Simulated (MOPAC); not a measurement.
## Frequency calculation, with input and output: CH5BrOSn (part 1 of 3)

System: CH5BrOSn, SMILES C[O][SnH2][Br].
Method: PM6-D3, closed shell, dispersion D3 (MOPAC 23.2.5).

The geometry was optimised with PM6-D3.

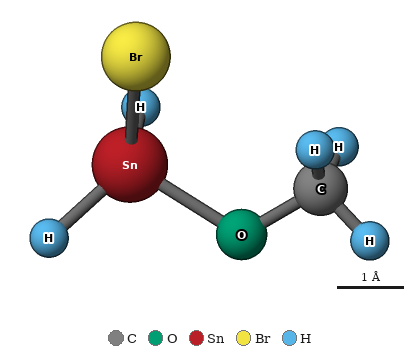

Figure 1. The structure (ball-and-stick view, seen at a tilt). Sticks mark near contacts. Bond lengths as drawn: Br–Sn 2.48 Å, C–H 1.10 Å, C–O 1.41 Å, H–Sn 1.69 Å and O–Sn 2.02 Å.

## Input (ch5brosn.mop)
```
FORCE THERMO PM6-D3 THREADS=1 AUX(PRECISION=6)
job CH5BrOSn

C     -0.605695 +1     0.125958 +1    -1.303472 +1
O      0.219556 +1    -0.774261 +1    -0.588988 +1
Sn     0.684593 +1    -0.345695 +1     1.332609 +1
Br     1.297627 +1     2.056543 +1     1.206925 +1
H     -0.137655 +1     1.116444 +1    -1.373958 +1
H     -0.680251 +1    -0.318824 +1    -2.307290 +1
H     -1.600926 +1     0.192067 +1    -0.850623 +1
H      2.061740 +1    -1.270543 +1     1.630828 +1
H     -0.733806 +1    -0.444387 +1     2.240815 +1
```

Run on 1 thread of Intel Xeon (Granite Rapids), 16 GiB of memory available, shared host.

Launch command:
```bash
mopac ch5brosn.mop
```

## The program's output
```
MOPAC v23.2.5
PM6-D3 CALCULATION RESULTS

 *  PM6-D3     - CORRECT DISPERSION USING D3 METHOD
 *  FORCE      - FORCE CALCULATION SPECIFIED
 *  THREADS=1  - MULTI-THREADING NOT USED
 *  AUX        - OUTPUT AUXILIARY INFORMATION
 *  THERMO     - THERMODYNAMIC QUANTITIES TO BE CALCULATED
FORCE THERMO PM6-D3 THREADS=1 AUX(PRECISION=6)
 job CH5BrOSn

   ATOM   CHEMICAL          X               Y               Z
  NUMBER   SYMBOL      (ANGSTROMS)     (ANGSTROMS)     (ANGSTROMS)

     1       C         -0.60569500  *   0.12595800  *  -1.30347200  *
     2       O          0.21955600  *  -0.77426100  *  -0.58898800  *
     3      Sn          0.68459300  *  -0.34569500  *   1.33260900  *
     4      Br          1.29762700  *   2.05654300  *   1.20692500  *
     5       H         -0.13765500  *   1.11644400  *  -1.37395800  *
     6       H         -0.68025100  *  -0.31882400  *  -2.30729000  *
     7       H         -1.60092600  *   0.19206700  *  -0.85062300  *
     8       H          2.06174000  *  -1.27054300  *   1.63082800  *
     9       H         -0.73380600  *  -0.44438700  *   2.24081500  *

          CARTESIAN COORDINATES

    NO.       ATOM           X           Y           Z

     1         C         -0.6057      0.1260     -1.3035
     2         O          0.2196     -0.7743     -0.5890
     3        Sn          0.6846     -0.3457      1.3326
     4        Br          1.2976      2.0565      1.2069
     5         H         -0.1377      1.1164     -1.3740
     6         H         -0.6803     -0.3188     -2.3073
     7         H         -1.6009      0.1921     -0.8506
     8         H          2.0617     -1.2705      1.6308
     9         H         -0.7338     -0.4444      2.2408

           Empirical Formula: C H5 O Sn Br  =     9 atoms

      MOLECULAR POINT GROUP   :   C1

      RHF CALCULATION, NO. OF DOUBLY OCCUPIED LEVELS = 13

          HEAT OF FORMATION =     -42.386430 KCALS/MOLE

          CARTESIAN COORDINATE DERIVATIVES

   NUMBER  ATOM         X            Y            Z

     1       C     -0.013239     0.006162    -0.000757
     2       O      0.006432    -0.022109     0.017644
     3      Sn      0.015042     0.023473    -0.027271
     4      Br     -0.012363     0.001904     0.000303
     5       H      0.004317    -0.005884     0.009166
     6       H      0.005532     0.030177    -0.001409
     7       H     -0.005587    -0.015623    -0.009664
     8       H      0.004690    -0.006878     0.009039
     9       H     -0.004824    -0.011222     0.002948

 DIPOLE           X         Y         Z       TOTAL
 POINT-CHG.     2.119     1.019     3.081     3.876
 HYBRID        -0.571    -0.121    -0.552     0.803
 SUM            1.548     0.898     2.530     3.099

          GRADIENT NORM =   0.06701

          MOLECULAR WEIGHT =  231.64

          ROTATIONAL CONSTANTS IN CM(-1)

          A =    0.10456627   B =    0.04608439   C =    0.03321304

           PRINCIPAL MOMENTS OF INERTIA IN UNITS OF 10**(-40)*GRAM-CM**2

          A =      267.7035   B =      607.4237   C =      842.8240

          ORIENTATION OF MOLECULE IN FORCE CALCULATION

    NO.       ATOM         X         Y         Z

     1          C      -1.7372   -1.9798    0.5941
     2          O      -0.3223   -1.9798    0.5941
     3         Sn       0.6466   -0.2040    0.5941
     4         Br      -0.5877    1.0737   -1.1397
     5          H      -2.1300   -1.4802   -0.3009
     6          H      -2.0046   -3.0470    0.5679
     7          H      -2.1311   -1.5196    1.5068
     8          H       2.1889   -0.5853    0.0313
     9          H       0.3407    0.5504    2.0719

    FIRST DERIVATIVES WILL BE USED IN THE CALCULATION OF SECOND DERIVATIVES

          ESTIMATED TIME TO COMPLETE CALCULATION =        0.42 SECONDS

    FOR POINT-GROUP C1   THERE ARE   1 UNIQUE SYMMETRY FUNCTIONS.

 STEP:   1 TIME =     0.00 SECS, INTEGRAL =      0.00 TIME LEFT: 172799.99
 STEP:   2 TIME =     0.01 SECS, INTEGRAL =      0.01 TIME LEFT: 172799.98
 STEP:   3 TIME =     0.00 SECS, INTEGRAL =      0.01 TIME LEFT: 172799.98
 STEP:   4 TIME =     0.01 SECS, INTEGRAL =      0.02 TIME LEFT: 172799.98
 STEP:   5 TIME =     0.00 SECS, INTEGRAL =      0.02 TIME LEFT: 172799.98
 STEP:   6 TIME =     0.00 SECS, INTEGRAL =      0.02 TIME LEFT: 172799.98
 STEP:   7 TIME =     0.01 SECS, INTEGRAL =      0.02 TIME LEFT: 172799.97
 STEP:   8 TIME =     0.00 SECS, INTEGRAL =      0.02 TIME LEFT: 172799.97
 STEP:   9 TIME =     0.01 SECS, INTEGRAL =      0.03 TIME LEFT: 172799.96
 STEP:  10 TIME =     0.00 SECS, INTEGRAL =      0.03 TIME LEFT: 172799.96
 STEP:  11 TIME =     0.00 SECS, INTEGRAL =      0.03 TIME LEFT: 172799.96
 STEP:  12 TIME =     0.01 SECS, INTEGRAL =      0.04 TIME LEFT: 172799.95
 STEP:  13 TIME =     0.00 SECS, INTEGRAL =      0.04 TIME LEFT: 172799.95
 STEP:  14 TIME =     0.01 SECS, INTEGRAL =      0.05 TIME LEFT: 172799.95
 STEP:  15 TIME =     0.00 SECS, INTEGRAL =      0.05 TIME LEFT: 172799.95
 STEP:  16 TIME =     0.00 SECS, INTEGRAL =      0.05 TIME LEFT: 172799.95
 STEP:  17 TIME =     0.01 SECS, INTEGRAL =      0.05 TIME LEFT: 172799.94
 STEP:  18 TIME =     0.00 SECS, INTEGRAL =      0.05 TIME LEFT: 172799.94
 STEP:  19 TIME =     0.00 SECS, INTEGRAL =      0.05 TIME LEFT: 172799.94
 STEP:  20 TIME =     0.01 SECS, INTEGRAL =      0.06 TIME LEFT: 172799.93
 STEP:  21 TIME =     0.00 SECS, INTEGRAL =      0.06 TIME LEFT: 172799.93
 STEP:  22 TIME =     0.00 SECS, INTEGRAL =      0.06 TIME LEFT: 172799.93
 STEP:  23 TIME =     0.01 SECS, INTEGRAL =      0.07 TIME LEFT: 172799.92
 STEP:  24 TIME =     0.00 SECS, INTEGRAL =      0.07 TIME LEFT: 172799.92
 STEP:  25 TIME =     0.01 SECS, INTEGRAL =      0.08 TIME LEFT: 172799.91
 STEP:  26 TIME =     0.00 SECS, INTEGRAL =      0.08 TIME LEFT: 172799.91
 STEP:  27 TIME =     0.00 SECS, INTEGRAL =      0.08 TIME LEFT: 172799.91

(To convert to Hartree/Bohr^2, multiply by (10^(-21) x N x a0^2)/(4.184 x 627.51) =  0.0642)

           FORCE MATRIX IN MILLIDYNES/ANGSTROM

                  C  1       O  2      Sn  3      Br  4       H  5       H  6
 ------------------------------------------------------------------------------
     C    1  11.086119
     O    2   4.405005   6.906098
    Sn    3   0.532848   1.525981   7.455177
    Br    4   0.041126   0.159261   1.350883   1.605932
     H    5   3.372572   0.749771   0.076940   0.027454   4.143234
     H    6   3.395895   0.805788   0.054713   0.007121   0.430514   4.191118
     H    7   3.382249   0.753160   0.064963   0.004713   0.436750   0.432788
     H    8   0.047669   0.141962   3.590216   0.113739   0.005219   0.014847
     H    9   0.035644   0.115907   3.559433   0.125033   0.004245   0.006535

                  H  7       H  8       H  9
 ------------------------------------------
     H    7   4.156987
     H    8   0.003303   3.648945
     H    9   0.007143   0.108682   3.611867

          HEAT OF FORMATION =     -42.386430 KCALS/MOLE

          ZERO POINT ENERGY      33.869 KCAL/MOL

           NORMAL COORDINATE ANALYSIS (Total motion = 1 Angstrom)

   Root No.       1         2         3         4         5         6         7         8

                 1 A       2 A       3 A       4 A       5 A       6 A       7 A       8 A

                  54.8     108.3     162.2     229.4     273.1     404.9     424.1     493.0

           1    0.0191    0.0328    0.0086   -0.0417    0.0560    0.0307    0.0594   -0.0070
           2   -0.0378   -0.0990    0.0142   -0.0798    0.1000    0.0177    0.0225   -0.0035
           3    0.1112    0.0332    0.0215    0.0007   -0.0072   -0.0029   -0.0014    0.0025
           4    0.0193    0.0313    0.0097   -0.0485    0.0624    0.0270    0.0462   -0.0086
           5   -0.0182   -0.0369   -0.0079    0.0458   -0.0521    0.0223    0.1744    0.0459
           6   -0.0727    0.1397   -0.0482   -0.0100    0.0292   -0.0163   -0.0016    0.0188
           7   -0.0157   -0.0205   -0.0034   -0.0407   -0.0188   -0.0119   -0.0126    0.0011
           8   -0.0010   -0.0111   -0.0004    0.0591   -0.0039   -0.0025   -0.0253   -0.0050
           9    0.0015   -0.0171    0.0017   -0.0706   -0.0099    0.0074   -0.0035   -0.0019
          10    0.0167    0.0181    0.0019    0.0776    0.0062    0.0038   -0.0011    0.0017
          11    0.0124    0.0431   -0.0008   -0.0803   -0.0052   -0.0025   -0.0006   -0.0011
          12   -0.0108   -0.0070    0.0019    0.1075    0.0102   -0.0040    0.0049   -0.0017
          13   -0.1047    0.0825   -0.0006   -0.0953    0.1201    0.0235    0.0072   -0.0187
          14    0.0795   -0.2311   -0.2054   -0.1251    0.1879    0.0128   -0.0201   -0.0168
          15    0.2309   -0.0623   -0.0985    0.0005    0.0135   -0.0036   -0.0039    0.0008
          16    0.0296    0.0806   -0.0114    0.0588   -0.0725    0.0307    0.1980    0.0492
          17   -0.0378   -0.1142    0.0127   -0.1064    0.1354    0.0175   -0.0138   -0.0185
          18   -0.0006    0.1556    0.3078    0.0175   -0.0744    0.0028   -0.0017   -0.0037
          19    0.1334   -0.0572    0.0375   -0.0759    0.0914    0.0362    0.0091   -0.0344
          20   -0.1694    0.0059    0.2573   -0.1039    0.0906    0.0200   -0.0201   -0.0239
          21    0.2270   -0.0583   -0.0896   -0.0020    0.0140   -0.0014   -0.0005    0.0012
          22    0.0073   -0.0368    0.0145   -0.0587    0.0309   -0.1617    0.0355    0.0580
          23    0.0369   -0.0347    0.0345   -0.0535    0.1158   -0.0770   -0.1228    0.4012
          24    0.0392   -0.0472    0.0275   -0.0503    0.0442   -0.3633    0.2006   -0.1175
          25   -0.0754    0.0269   -0.0482    0.0790   -0.1083    0.3799   -0.1177   -0.0959
          26   -0.0347    0.0345   -0.0324    0.0179   -0.0288   -0.0438    0.1718   -0.3474
          27    0.0064   -0.0302    0.0089   -0.0227   -0.0143    0.1056   -0.1241    0.1531

   Root No.       9        10        11        12        13        14        15        16

                 9 A      10 A      11 A      12 A      13 A      14 A      15 A      16 A

                 605.3     685.8    1088.6    1104.2    1154.6    1252.3    1259.3    1349.8

           1   -0.0144   -0.0040    0.0010    0.0141    0.2774    0.0016    0.0046   -0.0460
           2   -0.0040   -0.0001   -0.0139    0.0741   -0.0138   -0.0345   -0.0133   -0.0039
           3   -0.0005    0.0002   -0.0738   -0.0131    0.0071    0.0120   -0.0308    0.0001
           4   -0.0051   -0.0000   -0.0014   -0.0147   -0.2291   -0.0001   -0.0015   -0.0197
           5   -0.0044   -0.0038    0.0067   -0.0378   -0.0052   -0.0055   -0.0014   -0.0032
           6   -0.0096   -0.0012    0.0291    0.0045   -0.0024    0.0014   -0.0052   -0.0004
           7    0.0001   -0.0044    0.0000   -0.0001    0.0005   -0.0001   -0.0001   -0.0000
           8   -0.0055   -0.0019   -0.0001    0.0005    0.0005    0.0001    0.0000    0.0003
           9    0.0029   -0.0029    0.0003    0.0001    0.0003    0.0000   -0.0001   -0.0000
          10    0.0027   -0.0012    0.0000   -0.0000   -0.0002    0.0000   -0.0000   -0.0000
          11   -0.0004    0.0011    0.0001    0.0002    0.0002    0.0000   -0.0001   -0.0001
          12    0.0027   -0.0017   -0.0001   -0.0001   -0.0002   -0.0000    0.0000    0.0000
          13   -0.0201   -0.0080   -0.2981   -0.2262    0.1816   -0.1458    0.1139    0.3038
          14   -0.0111   -0.0044    0.0347   -0.1296    0.0140    0.1889    0.3195    0.0831
          15   -0.0017    0.0003    0.1142    0.0010    0.0124    0.1811    0.1220   -0.1011
          16    0.0042    0.0039   -0.0707    0.4133   -0.0485    0.1819    0.0525    0.2752
          17   -0.0095   -0.0029    0.0055   -0.0682    0.0370   -0.0578   -0.0276   -0.0864
          18    0.0043    0.0026    0.1661    0.0420   -0.0356   -0.1489    0.3749    0.0022
          19   -0.0130   -0.0029    0.3715   -0.1040    0.1450   -0.0418   -0.1876    0.2868
          20   -0.0056   -0.0027    0.0234   -0.1402    0.0402    0.3573   -0.1069    0.0667
          21   -0.0006    0.0015    0.1042    0.0359   -0.0311   -0.2003   -0.0400    0.1037
          22    0.0256    0.1907   -0.0003   -0.0036    0.0111   -0.0004    0.0001   -0.0002
          23    0.3938    0.1845    0.0030   -0.0172    0.0518   -0.0026   -0.0002   -0.0015
          24   -0.1937    0.4011   -0.0019   -0.0022    0.0044   -0.0003    0.0001    0.0003
          25    0.0254    0.4755    0.0002   -0.0036    0.0064    0.0011    0.0005    0.0003
          26    0.4244    0.0147    0.0026   -0.0017    0.0278   -0.0003    0.0001    0.0001
          27   -0.2124    0.0899   -0.0011    0.0014   -0.0141    0.0009    0.0002    0.0005

   Root No.      17        18        19        20        21

                17 A      18 A      19 A      20 A      21 A

                2465.2    2494.2    2662.6    2671.0    2748.9

           1    0.0002    0.0001   -0.0031    0.0060   -0.0196
           2   -0.0002   -0.0002    0.0199   -0.0465   -0.0072
           3    0.0000    0.0000   -0.0474   -0.0208    0.0007
           4   -0.0003   -0.0003    0.0001   -0.0001   -0.0046
           5    0.0003    0.0003    0.0009   -0.0020   -0.0005
           6   -0.0001    0.0001   -0.0017   -0.0008    0.0000
           7   -0.0020   -0.0052   -0.0000    0.0000   -0.0000
           8   -0.0016    0.0026   -0.0000    0.0000   -0.0000
           9   -0.0034    0.0045    0.0000    0.0000    0.0000
          10   -0.0000   -0.0000   -0.0000    0.0000   -0.0000
          11    0.0000    0.0000    0.0000    0.0000    0.0000
          12   -0.0001    0.0000   -0.0000   -0.0000   -0.0000
          13    0.0003    0.0002    0.1953   -0.0354    0.1022
          14   -0.0000    0.0002   -0.2309    0.0204   -0.1346
          15   -0.0004   -0.0001    0.4044   -0.0958    0.2369
          16   -0.0017   -0.0007   -0.0471    0.1224    0.0970
          17   -0.0003   -0.0001   -0.1527    0.4004    0.3616
          18   -0.0000    0.0000   -0.0301   -0.0014    0.0097
          19    0.0005    0.0000   -0.1099   -0.1616    0.1095
          20   -0.0001    0.0002    0.1347    0.1604   -0.1322
          21    0.0001    0.0004    0.2171    0.3566   -0.2555
          22    0.3484    0.5602   -0.0001   -0.0000    0.0006
          23   -0.0858   -0.1363    0.0001   -0.0000    0.0004
          24   -0.1302   -0.2008   -0.0002   -0.0000   -0.0002
          25   -0.1113    0.0646    0.0001    0.0002    0.0001
          26    0.2736   -0.1695    0.0005    0.0005    0.0003
          27    0.5342   -0.3339   -0.0001    0.0002    0.0001

           MASS-WEIGHTED COORDINATE ANALYSIS (NORMAL COORDINATES)

   Root No.       1         2         3         4         5         6         7         8

                 1 A       2 A       3 A       4 A       5 A       6 A       7 A       8 A

                  54.8     108.3     162.2     229.4     273.1     404.9     424.1     493.0
```

The MOPAC run behind this (9 atoms in its input) took 0.12 s on one thread of Intel Xeon 6975P-C (Granite Rapids). The machine was shared, so the time is rough.
